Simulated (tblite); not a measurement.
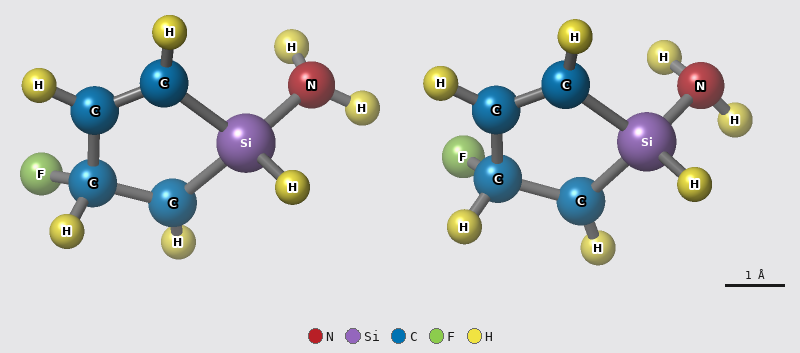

Two geometries of C₄H₇FNSi (multiplicity 2), drawn at one scale. One is the start of a relaxation, the other its converged end. The picture is a ball-and-stick view, seen from a free direction.

All numbers below come from GFN2-xTB geometry optimisation, gas phase in tblite 0.8.0. 

> Which one is relaxed?

The left one is the relaxed one. The energy falls by 9.40 kcal/mol in 77 geometry steps. The atom that moves furthest after the best rigid fit is an H atom (0.61 Å). Largest moves by element: H 0.61 Å, F 0.52 Å, N 0.19 Å, C 0.17 Å, Si 0.15 Å. Among the contacts that change: C–Si 1.806 → 1.861 Å, C–Si 1.841 → 1.885 Å, C–F 1.368 → 1.398 Å, N–Si 1.698 → 1.725 Å. Among the angles between lasting bonds that change: N–Si–C 109.2° → 121.3°, Si–N–H 109.1° → 119.3°, Si–N–H 109.7° → 119.1°.

Timing: the GFN2-xTB geometry optimisation behind this (14 atoms in its input) took 0.28 s of wall time on one thread of AMD EPYC 9B45, with a peak memory of 0.18 GiB. The host was shared, so the time is rough.
